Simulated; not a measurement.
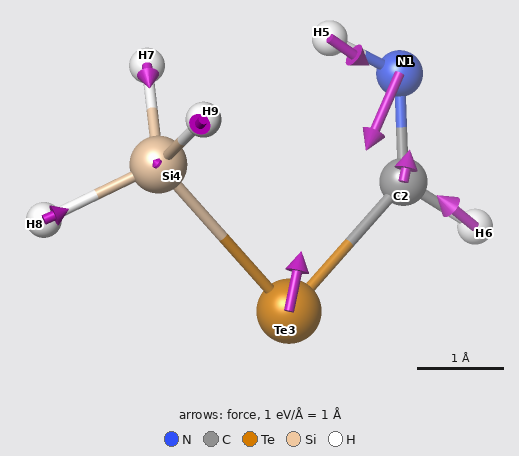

Starting geometry of CH5NSiTe with the computed forces as purple arrows. A ball-and-stick model, seen at a tilt.

The start comes from PBE-D4/def2-SVP.

All numbers below come from RKS PBE0-D4/def2-TZVP. Set-up: force threshold 0.005 eV/Å; at most 150 steps.

Question: Is this structure relaxed? If not, where do the atoms go?

Answer: It isn't relaxed: the largest force vector, on N1, is 1.02 eV/Å. The final displacements have little in common with the starting forces (cosine between the two patterns 0.22). Over 19 accepted moves (22 points after the start) the energy falls by 0.053 eV. Largest force component: 0.62 eV/Å at the start, 0.0047 eV/Å at the end. The line search rejected the trial steps at points 4, 9, 12 of the run, counted from 0. H7 moves most after the best rigid fit: 0.15 Å. By element the largest moves are H 0.15 Å, Te 0.12 Å, N 0.08 Å, Si 0.04 Å, C 0.03 Å. Near-neighbour distances that change, for instance: C2–Te3 2.199 → 2.143 Å, Te3–Si4 2.516 → 2.489 Å, Si4–H7 1.508 → 1.487 Å, C2–H6 1.111 → 1.092 Å. Cost: 52 s on 4 threads of Arm Neoverse V2, with other jobs on the host.
